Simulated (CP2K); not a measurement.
Consider formylacetaldehyde at its PBE geometry (Å).

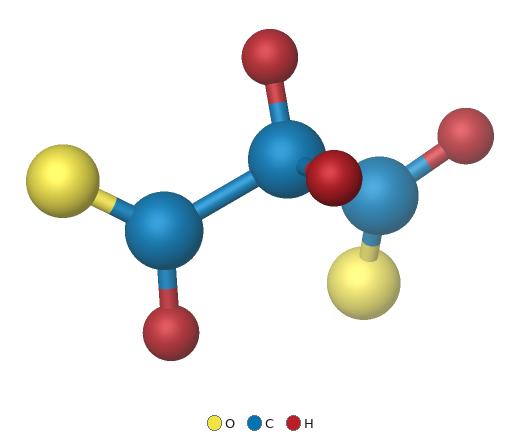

The molecule (oxygen yellow, carbon blue, hydrogen red).

```xyz
9

O    -1.3823   -1.3456   -0.4936
C    -1.2812   -0.1791   -0.1524
C     0.0353    0.5234    0.1042
C     1.2473   -0.3829    0.0628
O     2.1785   -0.2773    0.8424
H    -2.1910    0.4536   -0.0065
H     0.1486    1.2954   -0.6813
H    -0.0003    1.0746    1.0563
H     1.2452   -1.1621   -0.7317
```

Method: CP2K XAS_TDP, all-electron GAPW, PBEh(45%), aug-cc-pVDZ, TDA, GW2X-corrected core level, no relativity.

**Question.** Where do the O K-edge lines lie, and how strong are they?

Leading lines: O1 531.45 eV. The leading line of an atom is its first one with 35 % of the strongest within 2.5 eV of its lowest line over the strength cut. Core ionisation energies at this level: O1 538.78 eV.

The first six lines of each atom with a strength over 0.0015:

| atom | energy (eV) | states | strength, one atom | above the computed threshold |
| --- | --- | --- | --- | --- |
| O1 (bonded to C) | 531.45 | 1 | 0.0462 |  |
|  | 538.59 | 1 | 0.0038 |  |
|  | 539.44 | 1 | 0.0017 | yes |
|  | 539.89 | 1 | 0.0047 | yes |
|  | 540.05 | 1 | 0.0023 | yes |
|  | 540.87 | 1 | 0.0025 | yes |

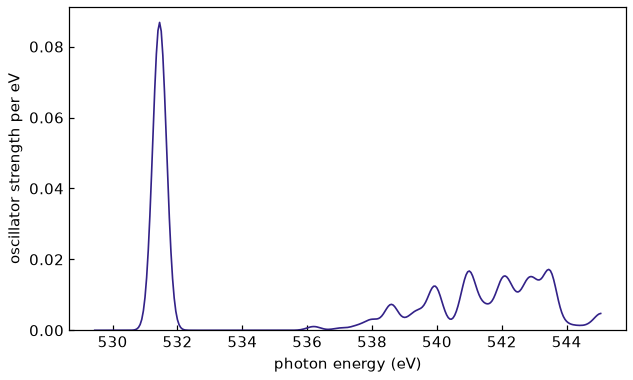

All atoms added, broadened by 0.5 eV.

Lines are vertical, at one geometry, with no vibrational structure. GW2X ionisation energies and lines can be off by 1 to 2 eV either way, and a good line position may hide errors that cancel. Atoms with the same bonds but other surroundings in this conformer are left out. These values hold no scalar relativity, about 0.4 eV for O 1s. Rydberg lines, and the discretised continuum above threshold, depend on the basis and the box.

Run time: 17 s on 2 threads of Arm Neoverse V1, shared host (CP2K, core-level spectrum, PBEh(45%), all-electron, C3H4O2, 9 atoms, basis aug-cc-pVDZ).

[Banner, clock and machine lines of the logs are left out without a mark of their own.]

[Logs are printed without paths, hosts, clocks, repeated set-up lines and the standing remarks that a program may print on its own settings, such as how far it seeks lower states.]

[Hosts, paths, dates, database ids (printed as entryN), source tags and the programs' standing remarks are cut or masked in the printed files.]
